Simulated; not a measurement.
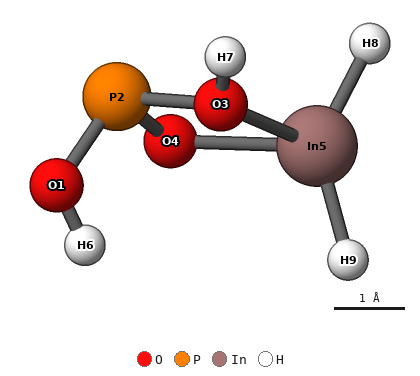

**Figure 1.** The input geometry (ball-and-stick view, seen at a tilt; atoms are numbered from 1 in the order of the input). Sticks mark near contacts. Bond lengths as drawn: H–In 1.72 Å, H–O 0.98 Å, In–O 2.17 to 2.35 Å and O–P 1.61 to 1.83 Å.

# InPH4O3: geometry relaxation

- system: InPH4O3
- method: RKS PBE-D4/def2-SVPD

Figures and captions count atoms from 1; the log counts them from 0 in places.

Input
```yaml
crystal:
  periodic: [false, false, false]
  atoms:
    - { symbol: O, position_ang: [-1.10951, 1.709975, 1.280449] }
    - { symbol: P, position_ang: [-0.36587, 1.463387, -0.196134] }
    - { symbol: O, position_ang: [1.032517, 0.421799, 0.352477] }
    - { symbol: O, position_ang: [-1.128401, 0.190249, -0.807826] }
    - { symbol: In, position_ang: [0.260905, -1.473114, -0.793564] }
    - { symbol: H, position_ang: [-1.518985, 0.887196, 1.621189] }
    - { symbol: H, position_ang: [1.893445, 0.879547, 0.380991] }
    - { symbol: H, position_ang: [1.175107, -1.486094, -2.252095] }
    - { symbol: H, position_ang: [-0.239207, -2.592956, 0.414512] }
basis:
  gaussian: { orbitals: def2-SVPD }
hamiltonian:
  xc: pbe
  dispersion: d4
output:
  forces: true
relax:
  f_tol: 0.003
  max_steps: 120
```

Machine: 1 thread of AMD EPYC (Zen 3), 24 GiB of memory available, shared host.

Run as:
```bash
dft run input.yaml --threads 1 --pin off --max-ram 2560MiB --backend cpu --events-out ev --progress --plain --runs-dir out
```

Output
```
The last accepted step is kept in [file] (removed where the run ends without a failure and the disk answers)
Engine: dft, x86_64-unknown-linux-gnu
Functional definition: PBE
  parameter kappa = 0.804
  parameter beta = 0.06672455060314922
  exchange = pbe_x(kappa = kappa, mu = beta*pi^2/3)
  correlation = pbe_c(beta = beta)
1397 factors; their error is unknown
mean field evaluation 1: about -20636.5175 eV, gradient 9.6e1 eV
mean field evaluation 2: about -20443.5583 eV, gradient 2.6e2 eV
mean field evaluation 4: about -20649.6588 eV, gradient 4.3e1 eV
mean field evaluation 8: about -20653.1097 eV, gradient 9.2e-1 eV
mean field evaluation 16: about -20653.0620 eV, gradient 2.5e-3 eV
mean field -20653.06204742 eV, -758.9860310944 hartree, gradient 1.3e-5 eV, S^2 0.000000; 0 other end points of the search recorded, 0 dependent functions left out
the calculation of the forces begins
reference -20653.06210433 eV, -758.9860331858 hartree; 32, 32 occupied and 125, 125 virtual orbitals, 1397 factors
relax step   1: F+E_penalty+E_count = -20653.28978388 eV  Δ(F+E_penalty+E_count) = +0.000e0 eV  max|allowed force component| = 2.306e-2 eV/Å  Δτ_max = 0.0000 Å  (32 SCF iters, accepted)
these checks for a lower state are left out or cut short: starts, cluster_reference, orbital_swaps, neighbouring_geometries, increment
1397 factors; their error is unknown
mean field -20653.06208047 eV, -758.9860323090 hartree, gradient 1.1e-5 eV, S^2 0.000000; 0 other end points of the search recorded, 0 dependent functions left out
the calculation of the forces begins
reference -20653.06213737 eV, -758.9860344002 hartree; 32, 32 occupied and 125, 125 virtual orbitals, 1397 factors
relax step   2: F+E_penalty+E_count = -20653.28983114 eV  Δ(F+E_penalty+E_count) = -4.727e-5 eV  max|allowed force component| = 1.067e-2 eV/Å  Δτ_max = 0.0048 Å  (34 SCF iters, accepted)
these checks for a lower state are left out or cut short: starts, cluster_reference, orbital_swaps, neighbouring_geometries, increment
1397 factors; their error is unknown
mean field evaluation 32: about -20653.0621 eV, gradient 1.9e-4 eV
mean field -20653.06212376 eV, -758.9860338998 hartree, gradient 1.6e-5 eV, S^2 0.000000; 0 other end points of the search recorded, 0 dependent functions left out
the calculation of the forces begins
reference -20653.06218067 eV, -758.9860359912 hartree; 32, 32 occupied and 125, 125 virtual orbitals, 1397 factors
relax step   3: F+E_penalty+E_count = -20653.28985183 eV  Δ(F+E_penalty+E_count) = -2.068e-5 eV  max|allowed force component| = 8.776e-3 eV/Å  Δτ_max = 0.0025 Å  (24 SCF iters, accepted)
these checks for a lower state are left out or cut short: starts, cluster_reference, orbital_swaps, neighbouring_geometries, increment
1397 factors; their error is unknown
mean field -20653.06219833 eV, -758.9860366403 hartree, gradient 9.4e-6 eV, S^2 0.000000; 0 other end points of the search recorded, 0 dependent functions left out
the calculation of the forces begins
reference -20653.06225525 eV, -758.9860387320 hartree; 32, 32 occupied and 125, 125 virtual orbitals, 1397 factors
relax step   4: F+E_penalty+E_count = -20653.28987939 eV  Δ(F+E_penalty+E_count) = -2.756e-5 eV  max|allowed force component| = 8.385e-3 eV/Å  Δτ_max = 0.0073 Å  (33 SCF iters, accepted)
these checks for a lower state are left out or cut short: starts, cluster_reference, orbital_swaps, neighbouring_geometries, increment
1397 factors; their error is unknown
mean field -20653.06221190 eV, -758.9860371391 hartree, gradient 1.2e-5 eV, S^2 0.000000; 0 other end points of the search recorded, 0 dependent functions left out
the calculation of the forces begins
reference -20653.06226882 eV, -758.9860392308 hartree; 32, 32 occupied and 125, 125 virtual orbitals, 1397 factors
relax step   5: F+E_penalty+E_count = -20653.28988357 eV  Δ(F+E_penalty+E_count) = -4.183e-6 eV  max|allowed force component| = 3.886e-3 eV/Å  Δτ_max = 0.0023 Å  (25 SCF iters, accepted)
these checks for a lower state are left out or cut short: starts, cluster_reference, orbital_swaps, neighbouring_geometries, increment
1397 factors; their error is unknown
mean field -20653.06221420 eV, -758.9860372237 hartree, gradient 1.2e-5 eV, S^2 0.000000; 0 other end points of the search recorded, 0 dependent functions left out
the calculation of the forces begins
reference -20653.06227112 eV, -758.9860393153 hartree; 32, 32 occupied and 125, 125 virtual orbitals, 1397 factors
relax step   6: F+E_penalty+E_count = -20653.28988515 eV  Δ(F+E_penalty+E_count) = -1.578e-6 eV  max|allowed force component| = 3.672e-3 eV/Å  Δτ_max = 0.0015 Å  (25 SCF iters, accepted)
these checks for a lower state are left out or cut short: starts, cluster_reference, orbital_swaps, neighbouring_geometries, increment
1397 factors; their error is unknown
mean field -20653.06220752 eV, -758.9860369779 hartree, gradient 1.2e-5 eV, S^2 0.000000; 0 other end points of the search recorded, 0 dependent functions left out
the calculation of the forces begins
reference -20653.06226443 eV, -758.9860390692 hartree; 32, 32 occupied and 125, 125 virtual orbitals, 1397 factors
relax step   7: F+E_penalty+E_count = -20653.28988401 eV  Δ(F+E_penalty+E_count) = +1.138e-6 eV  max|allowed force component| = 1.168e-2 eV/Å  Δτ_max = 0.0014 Å  (25 SCF iters, rejected (line search))
these checks for a lower state are left out or cut short: starts, cluster_reference, orbital_swaps, neighbouring_geometries, increment
1397 factors; their error is unknown
mean field -20653.06221087 eV, -758.9860371013 hartree, gradient 6.2e-5 eV, S^2 0.000000; 0 other end points of the search recorded, 0 dependent functions left out
the calculation of the forces begins
reference -20653.06226779 eV, -758.9860391928 hartree; 32, 32 occupied and 125, 125 virtual orbitals, 1397 factors
relax step   8: F+E_penalty+E_count = -20653.28988645 eV  Δ(F+E_penalty+E_count) = -1.297e-6 eV  max|allowed force component| = 9.203e-4 eV/Å  Δτ_max = 0.0007 Å  (22 SCF iters, accepted)
1397 factors; their error is unknown
mean field evaluation 64: about -20653.1113 eV, gradient 1.6e-1 eV
```

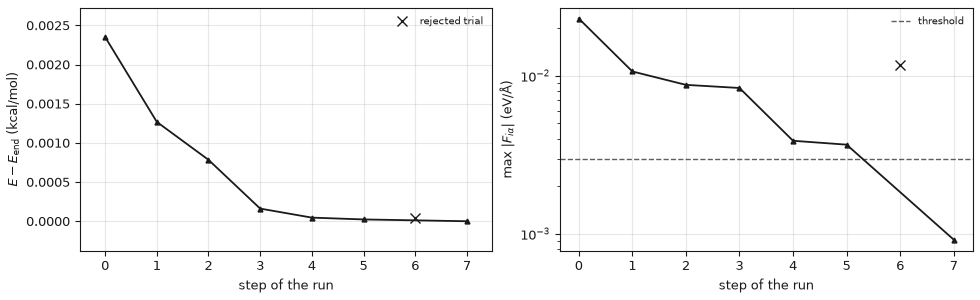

**Figure 2.** Progress of the relaxation, step by step (the first geometry is step 0 here and step 1 in the log).

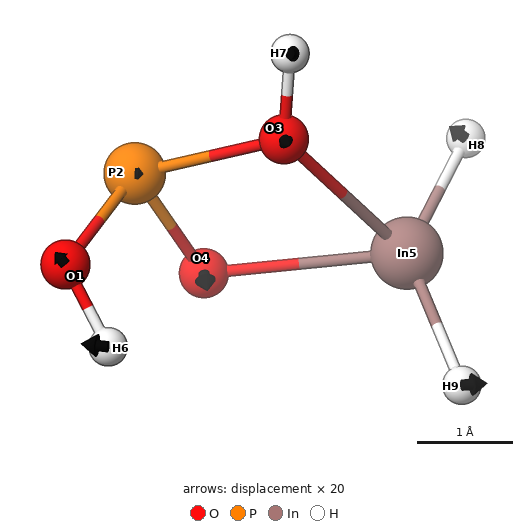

**Figure 3.** The starting structure with the displacements as black arrows, magnified 20 times (ball-and-stick view, seen at a tilt). The two geometries are laid on each other by the best rigid fit. H6 moves most after the best rigid fit: 0.015 Å. Largest moves by element: H 0.015 Å, O 0.012 Å, P 0.005 Å, In 0.003 Å. The energy falls by next to nothing (0.0 kcal/mol) in 7 geometry steps. The largest force component goes from 0.023 to 0.00092 eV/Å. The line search rejected the trial step at point 6 (counted from 0) and went back. (Atoms are counted from 1 in the order of the input.)

```
mean field -20653.06221087 eV, -758.9860371013 hartree, gradient 6.2e-5 eV, S^2 0.000000; 1 other end points of the search recorded, 0 dependent functions left out
the calculation of the forces begins
reference -20653.06226779 eV, -758.9860391928 hartree; 32, 32 occupied and 125, 125 virtual orbitals, 1397 factors
Total energy: -20653.28994336 eV, -758.9944061158 hartree
Atom 0 at    -1.107399     1.718185     1.278095 Å, force     0.000405     0.000339    -0.000096 eV/Å
Atom 1 at    -0.363561     1.459304    -0.196360 Å, force    -0.000268     0.000092    -0.000341 eV/Å
Atom 2 at     1.032688     0.417798     0.357533 Å, force    -0.000920    -0.000101     0.000506 eV/Å
Atom 3 at    -1.132361     0.184556    -0.797766 Å, force     0.000367     0.000476     0.000064 eV/Å
Atom 4 at     0.259967    -1.475720    -0.793627 Å, force    -0.000278    -0.000448    -0.000415 eV/Å
Atom 5 at    -1.526680     0.900081     1.618362 Å, force    -0.000322    -0.000620     0.000359 eV/Å
Atom 6 at     1.893667     0.875175     0.375624 Å, force     0.000703     0.000217    -0.000410 eV/Å
Atom 7 at     1.176457    -1.474881    -2.250704 Å, force     0.000241     0.000001     0.000161 eV/Å
Atom 8 at    -0.232778    -2.604510     0.408842 Å, force     0.000071     0.000044     0.000173 eV/Å
Dipole moment:     0.460139    -0.372507     0.053824 e Å
```

Trajectory as extended XYZ (Å, eV, eV/Å), 8 frames, from step=1 to step=8
```
9
Properties=species:S:1:pos:R:3:forces:R:3 step=1 energy=-20653.28978
O    -1.1095    1.7100    1.2804   -0.0004   0.0040   0.0050
P    -0.3659    1.4634   -0.1961    0.0074  -0.0034  -0.0055
O     1.0325    0.4218    0.3525    0.0231   0.0098   0.0028
O    -1.1284    0.1902   -0.8078   -0.0026  -0.0017   0.0015
In    0.2609   -1.4731   -0.7936   -0.0105  -0.0006  -0.0054
H    -1.5190    0.8872    1.6212   -0.0034  -0.0019  -0.0020
H     1.8934    0.8795    0.3810   -0.0197  -0.0077  -0.0018
H     1.1751   -1.4861   -2.2521    0.0020   0.0032   0.0043
H    -0.2392   -2.5930    0.4145    0.0041  -0.0016   0.0011
9
Properties=species:S:1:pos:R:3:forces:R:3 step=2 energy=-20653.28983
O    -1.1084    1.7111    1.2802   -0.0016   0.0010   0.0036
P    -0.3653    1.4625   -0.1964    0.0107   0.0042  -0.0018
O     1.0326    0.4203    0.3523    0.0015   0.0048   0.0026
O    -1.1300    0.1901   -0.8069   -0.0025  -0.0070   0.0028
In    0.2582   -1.4737   -0.7941    0.0019  -0.0011   0.0009
H    -1.5208    0.8895    1.6204   -0.0014  -0.0001  -0.0022
H     1.8935    0.8777    0.3797   -0.0064  -0.0011  -0.0021
H     1.1764   -1.4821   -2.2498   -0.0009   0.0000  -0.0020
H    -0.2364   -2.5954    0.4146   -0.0013  -0.0006  -0.0018
9
Properties=species:S:1:pos:R:3:forces:R:3 step=3 energy=-20653.28985
O    -1.1081    1.7124    1.2799   -0.0018   0.0006   0.0022
P    -0.3649    1.4620   -0.1964    0.0088   0.0028   0.0005
O     1.0328    0.4202    0.3532   -0.0055  -0.0009   0.0011
O    -1.1301    0.1889   -0.8051   -0.0035  -0.0051   0.0018
In    0.2586   -1.4743   -0.7940    0.0022   0.0000   0.0005
H    -1.5221    0.8916    1.6201   -0.0001   0.0004  -0.0025
H     1.8935    0.8776    0.3793    0.0014   0.0025  -0.0016
H     1.1762   -1.4811   -2.2503   -0.0006   0.0002  -0.0010
H    -0.2358   -2.5973    0.4134   -0.0008  -0.0005  -0.0010
9
Properties=species:S:1:pos:R:3:forces:R:3 step=4 energy=-20653.28988
O    -1.1073    1.7163    1.2789   -0.0007  -0.0001  -0.0014
P    -0.3638    1.4600   -0.1964    0.0005   0.0022   0.0035
O     1.0330    0.4190    0.3557   -0.0084  -0.0070   0.0003
O    -1.1314    0.1856   -0.7999   -0.0028   0.0001  -0.0003
In    0.2595   -1.4755   -0.7942    0.0015  -0.0008   0.0008
H    -1.5258    0.8977    1.6191    0.0018   0.0004  -0.0022
H     1.8935    0.8765    0.3778    0.0080   0.0051  -0.0008
H     1.1761   -1.4776   -2.2512   -0.0002   0.0005   0.0004
H    -0.2337   -2.6021    0.4102    0.0003  -0.0003  -0.0003
9
Properties=species:S:1:pos:R:3:forces:R:3 step=5 energy=-20653.28988
O    -1.1073    1.7174    1.2785    0.0002   0.0006  -0.0009
P    -0.3635    1.4597   -0.1964   -0.0021  -0.0001   0.0014
O     1.0329    0.4185    0.3564   -0.0025  -0.0039   0.0014
O    -1.1317    0.1850   -0.7986   -0.0010   0.0004   0.0000
In    0.2597   -1.4759   -0.7937    0.0003   0.0010  -0.0007
H    -1.5266    0.8992    1.6185    0.0011  -0.0002  -0.0012
H     1.8936    0.8760    0.3769    0.0036   0.0020  -0.0006
H     1.1759   -1.4760   -2.2509    0.0003  -0.0001   0.0003
H    -0.2330   -2.6041    0.4093    0.0001   0.0003   0.0004
9
Properties=species:S:1:pos:R:3:forces:R:3 step=6 energy=-20653.28988
O    -1.1072    1.7183    1.2781    0.0004   0.0008  -0.0003
P    -0.3635    1.4592   -0.1964   -0.0027   0.0007  -0.0005
O     1.0325    0.4178    0.3572    0.0037  -0.0004   0.0014
O    -1.1325    0.1844   -0.7975    0.0009   0.0006  -0.0007
In    0.2599   -1.4758   -0.7940   -0.0004   0.0000   0.0008
H    -1.5268    0.9003    1.6184    0.0001  -0.0008   0.0000
H     1.8936    0.8752    0.3763   -0.0019  -0.0007  -0.0006
H     1.1765   -1.4752   -2.2510   -0.0001   0.0003  -0.0001
H    -0.2325   -2.6044    0.4088   -0.0001  -0.0003  -0.0002
9
Properties=species:S:1:pos:R:3:forces:R:3 step=7 energy=-20653.28988 accepted=F
O    -1.1075    1.7180    1.2783    0.0013   0.0018  -0.0021
P    -0.3636    1.4596   -0.1963    0.0021  -0.0049   0.0046
O     1.0328    0.4176    0.3578   -0.0117  -0.0006  -0.0015
O    -1.1322    0.1847   -0.7978   -0.0023   0.0010  -0.0019
In    0.2599   -1.4756   -0.7936    0.0010   0.0001   0.0002
H    -1.5267    0.8999    1.6183   -0.0004  -0.0012   0.0003
H     1.8935    0.8750    0.3749    0.0103   0.0041   0.0002
H     1.1767   -1.4750   -2.2505    0.0001   0.0002  -0.0003
H    -0.2329   -2.6042    0.4089   -0.0004  -0.0005   0.0005
9
Properties=species:S:1:pos:R:3:forces:R:3 step=8 energy=-20653.28989
O    -1.1074    1.7182    1.2781    0.0004   0.0003  -0.0001
P    -0.3636    1.4593   -0.1964   -0.0003   0.0001  -0.0003
O     1.0327    0.4178    0.3575   -0.0009  -0.0001   0.0005
O    -1.1324    0.1846   -0.7978    0.0004   0.0005   0.0001
In    0.2600   -1.4757   -0.7936   -0.0003  -0.0004  -0.0004
H    -1.5267    0.9001    1.6184   -0.0003  -0.0006   0.0004
H     1.8937    0.8752    0.3756    0.0007   0.0002  -0.0004
H     1.1765   -1.4749   -2.2507    0.0002   0.0000   0.0002
H    -0.2328   -2.6045    0.4088    0.0001   0.0000   0.0002
```

Results in brief

| quantity | value |
| --- | --- |
| outcome | converged |
| total energy | −20653.2899 eV |
| mean-field energy | −20653.0623 eV |
| largest force (length of the vector) at the end | 0.001 eV/Å |
| wall time | 49 s |
| peak memory | 0.23 GiB |
